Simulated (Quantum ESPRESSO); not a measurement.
# PtF$_{2}$: what the fields show

The calculation's input:

```
&CONTROL
  calculation = 'scf'
  prefix = 'pwscf'
  outdir = './tmp'
  pseudo_dir = './pseudo'
  tprnfor = .true.
  disk_io = 'low'
/
&SYSTEM
  ibrav = 0
  nat = 6
  ntyp = 4
  ecutwfc = 45
  ecutrho = 360
  nbnd = 43
  occupations = 'smearing'
  smearing = 'gaussian'
  degauss = 0.00367493
  nspin = 2
  starting_magnetization(1) = 0.125
  starting_magnetization(2) = 0
  starting_magnetization(3) = -0.125
  starting_magnetization(4) = -0
  nosym = .true.
/
&ELECTRONS
  conv_thr = 2.4d-07
  electron_maxstep = 120
  mixing_beta = 0.3
  mixing_ndim = 12
  startingpot = 'file'
/
ATOMIC_SPECIES
Pt1  195.0840 pt_pbe_v1.4.uspp.F.UPF
F1    18.9984 f_pbe_v1.4.uspp.F.UPF
Pt2  195.0840 pt_pbe_v1.4.uspp.F.UPF
F2    18.9984 f_pbe_v1.4.uspp.F.UPF
CELL_PARAMETERS angstrom
   2.6820896300   -1.6441742900    0.0000000000
   5.3641792600    3.2883485800    0.0000000000
  -0.0026405500    0.0000000000    3.7823088100
ATOMIC_POSITIONS crystal
Pt1    0.0000000000    0.0000000000    0.0000000000
F1     0.6879000000    0.3439500000    0.2889000000
F1     0.3121000000    0.1560500000    0.7111000000
Pt2    0.0000000000    0.5000000000    0.0000000000
F2     0.6879000000    0.8439500000    0.2889000000
F2     0.3121000000    0.6560500000    0.7111000000
K_POINTS automatic
3 2 2 0 0 0
HUBBARD {ortho-atomic}
U Pt1-5d 3.0
U Pt2-5d 3.0
```

Launched as:

```sh
OMP_NUM_THREADS=1 pw.x -in start.in > start.out
cp occup.txt tmp/pwscf.save/occup.txt
OMP_NUM_THREADS=1 pw.x -in pw.in > pw.out
OMP_NUM_THREADS=1 pp.x -in pp_density.in > pp_density.out
OMP_NUM_THREADS=1 pp.x -in pp_potential.in > pp_potential.out
OMP_NUM_THREADS=1 pp.x -in pp_spin.in > pp_spin.out
```

Below, planes, directions and counts refer to the cell of the magnetic structure (a = 3.15 Å, b = 3.78 Å, c = 5.61 Å, α = 90.02°, β = 92.97°, γ = 90.03°).

Space group C2/m; a generated structure, not necessarily the stable one; built by placing these elements on a known structure type; not relaxed (largest force 1.7 eV/Å); spin-polarised.

Computed with Quantum ESPRESSO 7.5, Quantum ESPRESSO Kohn-Sham DFT of a periodic cell, PBE, DFT+U, GBRV 1.5 PBE.

Core electrons are replaced by pseudopotentials, and the valence fields are smoothed inside the atomic spheres.

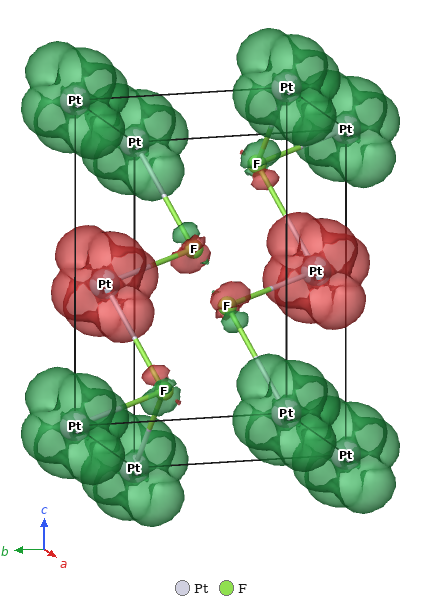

Figure 1. Isosurfaces of the magnetisation density (up minus down) at +0.15 (green) and −0.15 e/Å³ (red), seen at an oblique angle. Sticks mark near contacts.

> Which atoms carry the moments, and with what signs?

The spin density sits on Pt: +1.1 μB and −1.1 μB in one cell of 6 atoms: antiferromagnetic in this solution, which needn't be the ground state, with some nearest magnetic neighbours parallel and some opposed. The cell of the calculation (6 atoms) carries 0.0 μB of net spin moment.

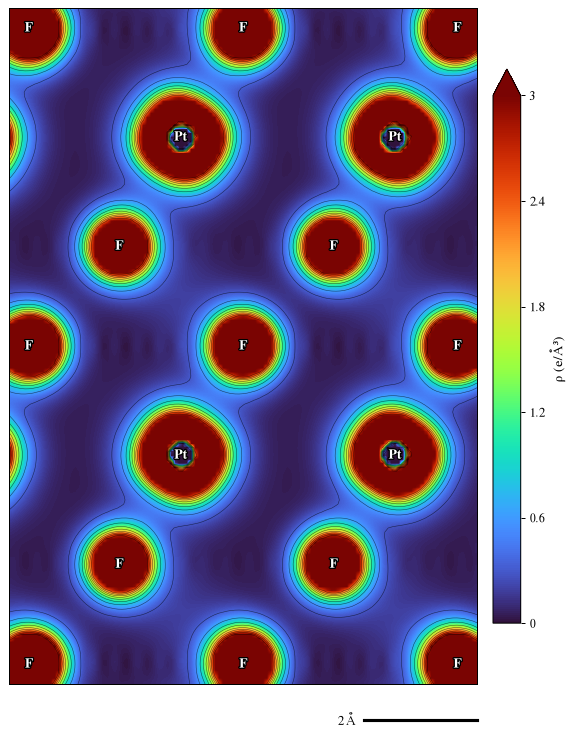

Figure 2. Valence pseudo-density on the (100) plane of the cell of the magnetic structure.

> Describe what can be read from this map.

The section cuts through Pt and F sites. Pt–F (2.22 Å): ρ at the midpoint is about 0.49 e/Å³. Between the atoms the lowest density in this plane is 0.02 e/Å³.

> Does the calculation give a band gap?

It is gapped, with a Kohn–Sham gap of 0.93 eV on the k-point mesh, an upper bound to the gap of this method.

Time and hardware: the PBE+U single point behind this (6 atoms in its input) took 71 s of wall time on one thread of Arm Neoverse V1. The host was shared with other jobs, which can slow a run.
